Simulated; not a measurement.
# Structure: 1T-VSe₂ bilayer

1T-VSe₂ bilayer; a = 3.275 Å in the plane. The picture shows the structure after relaxing cell and atoms with PBE with D3(BJ) dispersion.

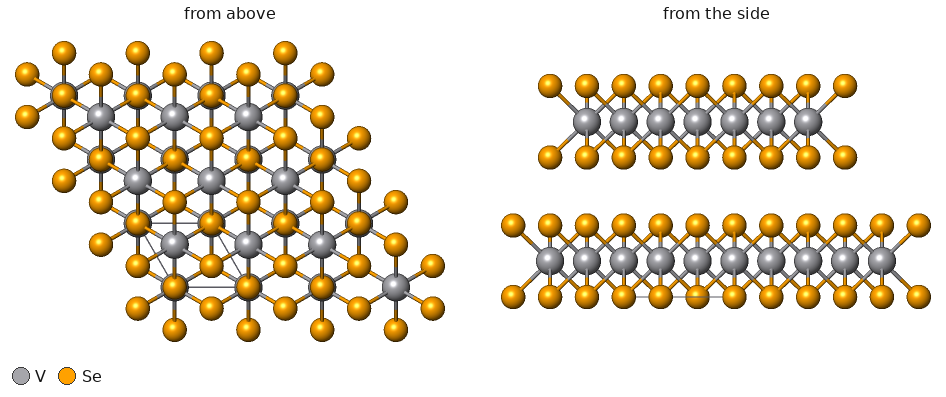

Two layers lie on one another. The gap between them, from the highest nuclei of one to the lowest of the next, measures 3.02 Å, and no bonds cross it. The closest atoms on its two sides are 3.56 Å apart. Around each V lie six Se, at the corners of a distorted octahedron, 2.46–2.48 Å away. Seen from above, the upper and lower neighbours of V show at different places, turned by about 60°, which tells the octahedron from a prism.

The run (cell relaxation, PBE-D3(BJ), spin-polarised, VSe2, 6 atoms, k-mesh 12×12×1, cutoff 420 eV) took 3.1 min on 4 threads of Intel Xeon Platinum 8375C at 2.90GHz (Ice Lake), shared host.
